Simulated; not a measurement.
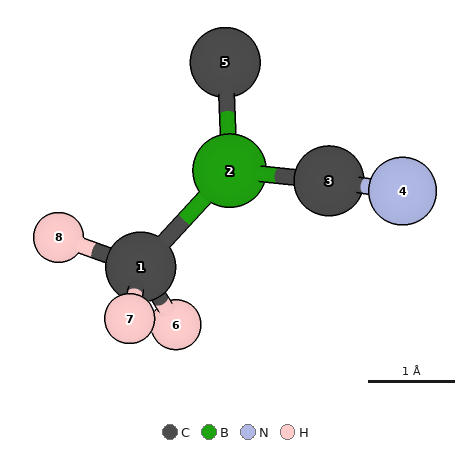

**Figure 1.** The structure as given in the input (ball-and-stick view, seen at a tilt; atoms are numbered from 1 in the order of the input).

**Geometry relaxation, with input and output: C3H3BN**

- system: C3H3BN, multiplicity 2
- method: wB97X-V/def2-SVP, UKS

Figures and captions count atoms from 1; the log counts them from 0 in places.

What the program printed:
```
The last accepted step is kept in runs//last_step.txt (removed where the run ends without a failure and the disk answers)
Functional definition: wB97X-V
  name "wB97X-V"
  parameter omega = 0.3/bohr
  parameter cx = 0.167
  parameter cx1 = 0.603
  parameter cx2 = 1.194
  parameter css0 = 0.556
  parameter css1 = -0.257
  parameter cos0 = 1.219
  parameter cos1 = -1.850
  parameter b = 6.0
  parameter c = 0.01
  exchange = spin_sum(e_x_unif_sr(omega)*poly(b97_u_x, 1 - cx, cx1, cx2)) + cx*exact_x_sr(omega) + exact_x_lr(omega)
  correlation = spin_sum(e_c_pw_same_spin*poly(b97_u_same, css0, css1))
      + integral(e_c_pw_opposite_spin*poly(b97_u_opposite, cos0, cos1)) + vv10(b, c)
984 factors; integrals over basis functions are off by at most 3.3e-4 eV
277 factors; integrals over basis functions are off by at most 8.7e-7 eV
mean field evaluation 1: about -5311.0493 eV, gradient 2.7e1 eV
mean field evaluation 2: about -5311.2987 eV, gradient 2.9e1 eV
mean field evaluation 4: about -5314.8604 eV, gradient 1.9e0 eV
mean field evaluation 8: about -5314.9348 eV, gradient 1.8e-1 eV
mean field evaluation 16: about -5314.9360 eV, gradient 1.7e-3 eV
mean field evaluation 32: about -5314.9368 eV, gradient 7.2e-4 eV
mean field evaluation 64: about -5314.2208 eV, gradient 2.9e0 eV
mean field -5314.93683180 eV, -195.3203259751 hartree, gradient 3.4e-7 eV, S^2 0.795996; 6 other end points of the search recorded, 0 dependent functions left out
the calculation of the forces begins
reference -5314.93683060 eV, -195.3203259311 hartree; 17, 16 occupied and 68, 69 virtual orbitals, 984 factors
relax step   1: F+E_penalty+E_count = -5314.93683180 eV  Δ(F+E_penalty+E_count) = +0.000e0 eV  max|allowed force component| = 7.446e-1 eV/Å  Δτ_max = 0.0000 Å  (230 SCF iters, accepted)
these checks for a lower state are left out or cut short: starts, cluster_reference, orbital_swaps, neighbouring_geometries, increment
984 factors; integrals over basis functions are off by at most 3.5e-4 eV
277 factors; integrals over basis functions are off by at most 9.0e-7 eV
mean field -5314.97271019 eV, -195.3216444817 hartree, gradient 5.9e-6 eV, S^2 0.785829; 0 other end points of the search recorded, 0 dependent functions left out
[... from here on the field's lines of each further geometry are left out, up to the last ...]
relax step   2: F+E_penalty+E_count = -5314.97271019 eV  Δ(F+E_penalty+E_count) = -3.588e-2 eV  max|allowed force component| = 3.322e-1 eV/Å  Δτ_max = 0.0552 Å  (83 SCF iters, accepted)
relax step   3: F+E_penalty+E_count = -5314.98198188 eV  Δ(F+E_penalty+E_count) = -9.272e-3 eV  max|allowed force component| = 1.650e-1 eV/Å  Δτ_max = 0.0740 Å  (137 SCF iters, accepted)
relax step   4: F+E_penalty+E_count = -5314.98153605 eV  Δ(F+E_penalty+E_count) = +4.458e-4 eV  max|allowed force component| = 3.880e-1 eV/Å  Δτ_max = 0.1548 Å  (151 SCF iters, rejected (line search))
relax step   5: F+E_penalty+E_count = -5314.98875566 eV  Δ(F+E_penalty+E_count) = -6.774e-3 eV  max|allowed force component| = 1.034e-1 eV/Å  Δτ_max = 0.0770 Å  (159 SCF iters, accepted)
relax step   6: F+E_penalty+E_count = -5314.99656141 eV  Δ(F+E_penalty+E_count) = -7.806e-3 eV  max|allowed force component| = 6.697e-2 eV/Å  Δτ_max = 0.0998 Å  (145 SCF iters, accepted)
relax step   7: F+E_penalty+E_count = -5314.99464396 eV  Δ(F+E_penalty+E_count) = +1.917e-3 eV  max|allowed force component| = 2.032e-1 eV/Å  Δτ_max = 0.1350 Å  (82 SCF iters, rejected (line search))
relax step   8: F+E_penalty+E_count = -5314.99858361 eV  Δ(F+E_penalty+E_count) = -2.022e-3 eV  max|allowed force component| = 1.311e-1 eV/Å  Δτ_max = 0.0674 Å  (83 SCF iters, accepted)
relax step   9: F+E_penalty+E_count = -5314.99955364 eV  Δ(F+E_penalty+E_count) = -9.700e-4 eV  max|allowed force component| = 6.079e-2 eV/Å  Δτ_max = 0.0314 Å  (79 SCF iters, accepted)
relax step  10: F+E_penalty+E_count = -5314.99985399 eV  Δ(F+E_penalty+E_count) = -3.004e-4 eV  max|allowed force component| = 2.822e-2 eV/Å  Δτ_max = 0.0071 Å  (74 SCF iters, accepted)
relax step  11: F+E_penalty+E_count = -5314.99982878 eV  Δ(F+E_penalty+E_count) = +2.521e-5 eV  max|allowed force component| = 6.766e-2 eV/Å  Δτ_max = 0.0073 Å  (74 SCF iters, rejected (line search))
relax step  12: F+E_penalty+E_count = -5314.99988415 eV  Δ(F+E_penalty+E_count) = -3.016e-5 eV  max|allowed force component| = 1.175e-2 eV/Å  Δτ_max = 0.0035 Å  (74 SCF iters, accepted)
the calculation of the forces begins
reference -5314.99988983 eV, -195.3226433148 hartree; 17, 16 occupied and 68, 69 virtual orbitals, 984 factors
relax step  13: F+E_penalty+E_count = -5314.99989103 eV  Δ(F+E_penalty+E_count) = -6.879e-6 eV  max|allowed force component| = 5.685e-3 eV/Å  Δτ_max = 0.0045 Å  (74 SCF iters, accepted)
984 factors; integrals over basis functions are off by at most 3.3e-4 eV
277 factors; integrals over basis functions are off by at most 9.7e-7 eV
mean field evaluation 256: about -5314.8853 eV, gradient 1.1e0 eV
```

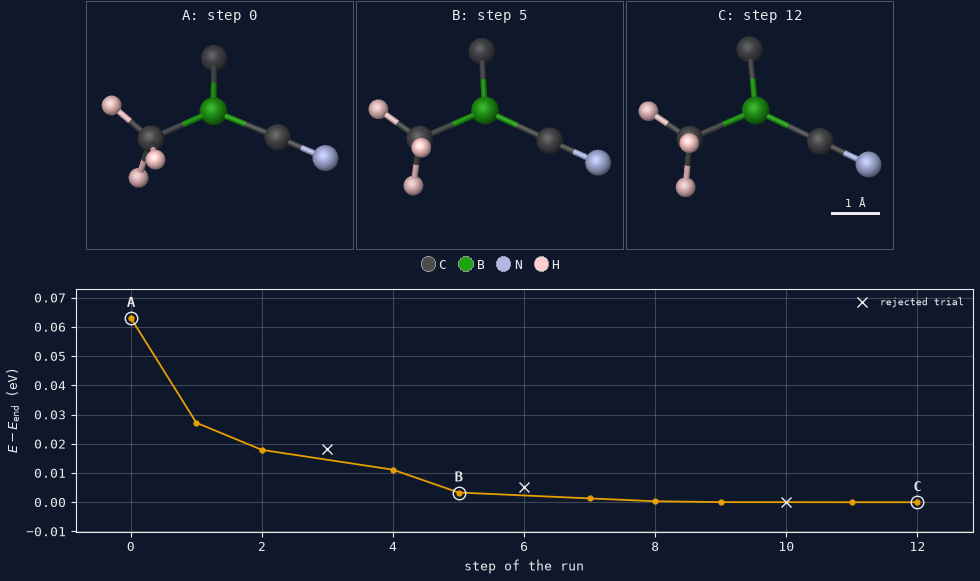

**Figure 2.** Frames of the relaxation (ball-and-stick view, seen at a tilt) above the curves, on which the letters mark them (the first geometry is step 0 here and step 1 in the log).

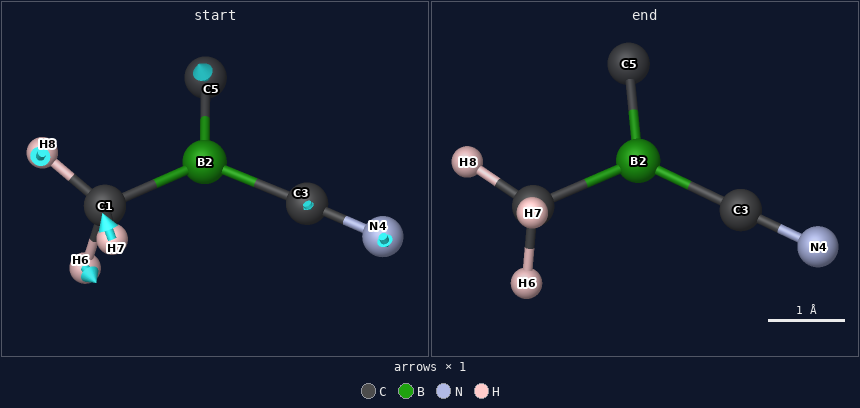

**Figure 3.** Before (left) and after (right) the relaxation, at one scale (ball-and-stick view, seen at a tilt). The teal arrows give the displacements, at true length. The atom that moves furthest after the best rigid fit is H7 (0.38 Å). Largest moves by element: H 0.38 Å, C 0.36 Å, N 0.23 Å, B 0.07 Å. Distances before and after: C1–B2 1.544 → 1.581 Å, B2–C5 1.532 → 1.516 Å, B2–C3 1.532 → 1.547 Å, C1–H7 1.090 → 1.104 Å. Among the angles that change: C1–B2–C5 121.5° → 113.3°, C3–B2–C5 116.9° → 123.0°, B2–C1–H7 113.4° → 108.6°. Over 12 geometry steps the energy falls by 0.063 eV. The largest force component goes from 0.74 to 0.0057 eV/Å. The line search rejected the trial steps at points 3, 6, 10 (counted from 0) and went back. (Atoms are counted from 1 in the order of the input.)

```
mean field -5314.99989103 eV, -195.3226433590 hartree, gradient 3.4e-6 eV, S^2 0.755138; 7 other end points of the search recorded, 0 dependent functions left out
the calculation of the forces begins
reference -5314.99988983 eV, -195.3226433148 hartree; 17, 16 occupied and 68, 69 virtual orbitals, 984 factors
Total energy: -5314.99988983 eV, -195.3226433148 hartree
Atom 0 at    -0.444935    -0.552994     0.982946 Å, force    -0.000211    -0.005685     0.001274 eV/Å
Atom 1 at     0.224834     0.142349    -0.269129 Å, force    -0.005138     0.004922     0.002881 eV/Å
Atom 2 at     0.761089    -0.633053    -1.495407 Å, force     0.001869    -0.000324     0.000213 eV/Å
Atom 3 at     1.164396    -1.211342    -2.416216 Å, force    -0.000618     0.000180     0.000269 eV/Å
Atom 4 at     0.290697     1.652598    -0.153478 Å, force     0.000733    -0.001394     0.000368 eV/Å
Atom 5 at    -1.315372    -1.138023     0.637802 Å, force    -0.000332    -0.001457    -0.001200 eV/Å
Atom 6 at     0.276201    -1.267735     1.416709 Å, force     0.000589    -0.001875     0.000666 eV/Å
Atom 7 at    -0.773710     0.142300     1.770372 Å, force     0.003108     0.005632    -0.004471 eV/Å
Dipole moment:    -0.277593    -0.078882     0.555064 e Å
```

Trajectory as extended XYZ (Å, eV, eV/Å), 13 frames, from step=1 to step=13:
```
8
Properties=species:S:1:pos:R:3:forces:R:3 step=1 energy=-5314.93683
C    -0.3940   -0.5809    0.9852   -0.4685  -0.1109   0.3560
B     0.1615    0.1584   -0.2510    0.1070   0.6774  -0.2872
C     0.8280   -0.5990   -1.4041   -0.1767   0.2433   0.2310
N     1.3274   -1.1985   -2.2523    0.4342  -0.4805  -0.7446
C     0.0222    1.6763   -0.4065    0.0418  -0.1831   0.0413
H    -1.4339   -0.8437    0.7302   -0.1963  -0.0650  -0.0432
H     0.1167   -1.5213    1.1941    0.2597  -0.2255   0.0871
H    -0.4447    0.0428    1.8780   -0.0011   0.1444   0.3595
8
Properties=species:S:1:pos:R:3:forces:R:3 step=2 energy=-5314.97271
C    -0.4113   -0.5776    1.0002   -0.2669  -0.0785   0.1409
B     0.1661    0.1519   -0.2578    0.1031   0.3322  -0.1305
C     0.8292   -0.6000   -1.4351    0.0879  -0.2194  -0.2048
N     1.3262   -1.1913   -2.3019   -0.0476   0.1102   0.0745
C     0.0665    1.6710   -0.3931    0.0156  -0.1264   0.0393
H    -1.4422   -0.8813    0.7313    0.0109  -0.0379   0.0010
H     0.1400   -1.4977    1.2382    0.0772  -0.0194   0.0211
H    -0.4913    0.0590    1.8919    0.0198   0.0394   0.0585
8
Properties=species:S:1:pos:R:3:forces:R:3 step=3 energy=-5314.98198
C    -0.4248   -0.5751    1.0074   -0.0848  -0.0309   0.0346
B     0.1885    0.1516   -0.2529   -0.0105   0.0132  -0.0879
C     0.8197   -0.6046   -1.4559    0.0447  -0.1650  -0.0569
N     1.2926   -1.1874   -2.3427   -0.0870   0.1492   0.1496
C     0.1218    1.6693   -0.3650    0.0220  -0.0293   0.0494
H    -1.4301   -0.9421    0.7080    0.1566   0.0130   0.0371
H     0.1753   -1.4588    1.2904   -0.0606   0.1081  -0.0289
H    -0.5597    0.0813    1.8844    0.0196  -0.0585  -0.0969
8
Properties=species:S:1:pos:R:3:forces:R:3 step=4 energy=-5314.98154 accepted=F
C    -0.4491   -0.5751    1.0129    0.2116   0.3880  -0.2640
B     0.1953    0.1300   -0.2514   -0.0644  -0.0800   0.1748
C     0.7672   -0.6513   -1.4594    0.1063   0.2218  -0.1975
N     1.2348   -1.1262   -2.4092   -0.0496  -0.1342   0.0684
C     0.2638    1.6539   -0.3053   -0.0187  -0.1560   0.0349
H    -1.3723   -1.0678    0.6803   -0.1948  -0.1298  -0.0215
H     0.2296   -1.3541    1.3831    0.0868  -0.1314   0.0693
H    -0.6861    0.1247    1.8227   -0.0772   0.0216   0.1356
8
Properties=species:S:1:pos:R:3:forces:R:3 step=5 energy=-5314.98876
C    -0.4365   -0.5701    1.0049   -0.0503  -0.0346  -0.0027
B     0.1758    0.1443   -0.2629    0.1034   0.0340   0.0167
C     0.7977   -0.6211   -1.4617   -0.0240  -0.0115  -0.0525
N     1.2742   -1.1738   -2.3641   -0.0340   0.0216   0.0630
C     0.1874    1.6670   -0.3247   -0.0244  -0.0768   0.0268
H    -1.4115   -1.0024    0.7005    0.0938   0.0212   0.0428
H     0.2062   -1.4118    1.3207   -0.0527   0.0855  -0.0307
H    -0.6101    0.1021    1.8610   -0.0118  -0.0395  -0.0634
8
Properties=species:S:1:pos:R:3:forces:R:3 step=6 energy=-5314.99656
C    -0.4372   -0.5607    0.9897   -0.0407   0.0217   0.0170
B     0.2035    0.1551   -0.2650    0.0130  -0.0549  -0.0287
C     0.7760   -0.6282   -1.4752   -0.0073   0.0670   0.0299
N     1.2168   -1.2089   -2.3770   -0.0090  -0.0099  -0.0077
C     0.2307    1.6755   -0.2352    0.0018  -0.0619   0.0096
H    -1.3628   -1.0699    0.6613    0.0343   0.0260  -0.0066
H     0.2448   -1.3472    1.3560    0.0120   0.0308  -0.0016
H    -0.6887    0.1185    1.8190   -0.0041  -0.0187  -0.0118
8
Properties=species:S:1:pos:R:3:forces:R:3 step=7 energy=-5314.99464 accepted=F
C    -0.4456   -0.5504    0.9825   -0.0768  -0.1036   0.0478
B     0.2309    0.1477   -0.2674   -0.0336   0.1153   0.0270
C     0.7442   -0.6404   -1.4981    0.0331   0.1030   0.0588
N     1.1454   -1.2202   -2.4187   -0.0149  -0.0275  -0.0177
C     0.3158    1.6621   -0.1318   -0.0045  -0.2032  -0.0316
H    -1.2966   -1.1647    0.6151    0.1925   0.1367   0.1343
H     0.2974   -1.2465    1.4288   -0.1873   0.1413  -0.0618
H    -0.8084    0.1464    1.7632    0.0914  -0.1620  -0.1567
8
Properties=species:S:1:pos:R:3:forces:R:3 step=8 energy=-5314.99858
C    -0.4448   -0.5549    0.9911   -0.0007  -0.0649  -0.0225
B     0.2127    0.1334   -0.2692    0.0352   0.0795  -0.0306
C     0.7699   -0.6287   -1.4960    0.0363  -0.1311  -0.0818
N     1.1963   -1.1977   -2.4138   -0.0636   0.0892   0.1202
C     0.2675    1.6471   -0.1875   -0.0053   0.0120   0.0108
H    -1.3406   -1.1082    0.6570   -0.0004   0.0002   0.0059
H     0.2597   -1.2994    1.4013   -0.0033   0.0113   0.0078
H    -0.7375    0.1425    1.7907    0.0019   0.0037  -0.0098
8
Properties=species:S:1:pos:R:3:forces:R:3 step=9 energy=-5314.99955
C    -0.4439   -0.5541    0.9839    0.0242   0.0084  -0.0516
B     0.2195    0.1422   -0.2701    0.0127   0.0177  -0.0086
C     0.7614   -0.6310   -1.4955    0.0243  -0.0428  -0.0330
N     1.1748   -1.2116   -2.4108   -0.0254   0.0335   0.0372
C     0.2822    1.6533   -0.1605   -0.0022  -0.0008   0.0004
H    -1.3216   -1.1274    0.6431   -0.0504  -0.0384  -0.0229
H     0.2713   -1.2770    1.4093    0.0404  -0.0370   0.0178
H    -0.7605    0.1398    1.7740   -0.0235   0.0594   0.0608
8
Properties=species:S:1:pos:R:3:forces:R:3 step=10 energy=-5314.99985
C    -0.4443   -0.5538    0.9829   -0.0054   0.0013   0.0119
B     0.2234    0.1419   -0.2703   -0.0124   0.0072   0.0267
C     0.7624   -0.6323   -1.4945   -0.0005  -0.0017   0.0013
N     1.1685   -1.2106   -2.4137    0.0115  -0.0165  -0.0282
C     0.2853    1.6522   -0.1565    0.0002   0.0070   0.0021
H    -1.3198   -1.1333    0.6401    0.0076   0.0048   0.0004
H     0.2741   -1.2734    1.4135   -0.0031   0.0056  -0.0046
H    -0.7664    0.1432    1.7721    0.0020  -0.0077  -0.0097
8
Properties=species:S:1:pos:R:3:forces:R:3 step=11 energy=-5314.99983 accepted=F
C    -0.4454   -0.5534    0.9835   -0.0036   0.0017   0.0033
B     0.2231    0.1400   -0.2703    0.0124  -0.0165  -0.0126
C     0.7616   -0.6353   -1.4968   -0.0312   0.0597   0.0677
N     1.1681   -1.2072   -2.4196    0.0214  -0.0413  -0.0505
C     0.2899    1.6500   -0.1524   -0.0013  -0.0024  -0.0025
H    -1.3179   -1.1373    0.6415    0.0023  -0.0001  -0.0015
H     0.2751   -1.2681    1.4184   -0.0006   0.0007  -0.0023
H    -0.7714    0.1454    1.7692    0.0007  -0.0019  -0.0015
8
Properties=species:S:1:pos:R:3:forces:R:3 step=12 energy=-5314.99988
C    -0.4446   -0.5534    0.9833    0.0046   0.0003  -0.0005
B     0.2253    0.1415   -0.2690   -0.0117   0.0003  -0.0054
C     0.7619   -0.6334   -1.4954    0.0073   0.0000  -0.0004
N     1.1667   -1.2105   -2.4163   -0.0031   0.0005   0.0023
C     0.2863    1.6519   -0.1543    0.0037   0.0005   0.0014
H    -1.3176   -1.1349    0.6389   -0.0009  -0.0007  -0.0012
H     0.2746   -1.2708    1.4157    0.0009  -0.0013   0.0027
H    -0.7696    0.1437    1.7707   -0.0006   0.0004   0.0012
8
Properties=species:S:1:pos:R:3:forces:R:3 step=13 energy=-5314.99989
C    -0.4449   -0.5530    0.9829   -0.0002  -0.0057   0.0013
B     0.2248    0.1423   -0.2691   -0.0051   0.0049   0.0029
C     0.7611   -0.6331   -1.4954    0.0019  -0.0003   0.0002
N     1.1644   -1.2113   -2.4162   -0.0006   0.0002   0.0003
C     0.2907    1.6526   -0.1535    0.0007  -0.0014   0.0004
H    -1.3154   -1.1380    0.6378   -0.0003  -0.0015  -0.0012
H     0.2762   -1.2677    1.4167    0.0006  -0.0019   0.0007
H    -0.7737    0.1423    1.7704    0.0031   0.0056  -0.0045
```

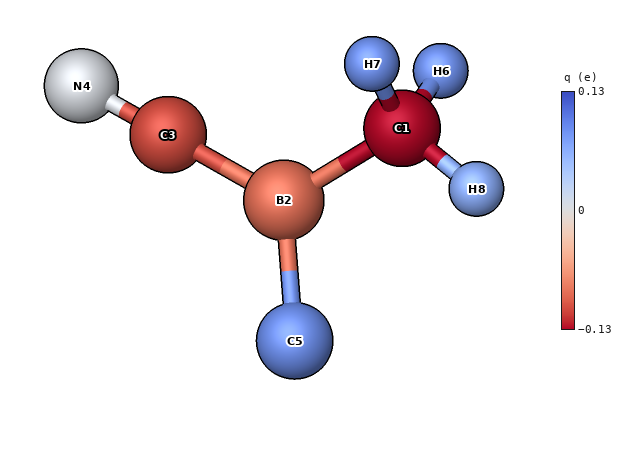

**Figure 4.** Mulliken charges, as the colour of each atom (ball-and-stick view, seen at a tilt; atoms are numbered from 1 in the order of the input). By element: C −0.13 to +0.09, B −0.09, N 0.00 and H +0.06 to +0.08 e.

The run was set up as follows.

Input file:
```yaml
crystal:
  periodic: [false, false, false]
  atoms:
    - {symbol: C, position_ang: [-0.394000, -0.580900, 0.985200]}
    - {symbol: B, position_ang: [0.161500, 0.158400, -0.251000]}
    - {symbol: C, position_ang: [0.828000, -0.599000, -1.404100]}
    - {symbol: "N", position_ang: [1.327400, -1.198500, -2.252300]}
    - {symbol: C, position_ang: [0.022200, 1.676300, -0.406500]}
    - {symbol: H, position_ang: [-1.433900, -0.843700, 0.730200]}
    - {symbol: H, position_ang: [0.116700, -1.521300, 1.194100]}
    - {symbol: H, position_ang: [-0.444700, 0.042800, 1.878000]}
basis:
  gaussian: {orbitals: def2-SVP}
magnetization: {spin_polarized: true, initial_magnetization: 1}
hamiltonian: {xc: {name: wB97X-V}}
relax: {}
```

Run as:
```bash
dft run job.yaml --threads 1 --pin off --max-ram 3480MiB --events-out events.jsonl --progress --plain --runs-dir runs
```

Summary:

| quantity | value |
| --- | --- |
| outcome | converged |
| total energy | −195.322643 hartree |
| basis functions | 85 |
| largest force | 0.008 eV/Å |
| ⟨S²⟩ | 0.755 |
| SCF solution under orbital rotations | stable |
| dipole moment | 3.00 D |
| hardware | 1 thread of Arm Neoverse N1, 24 GiB of memory available, shared host |
| wall time | 14 min |
| peak memory | 0.35 GiB |
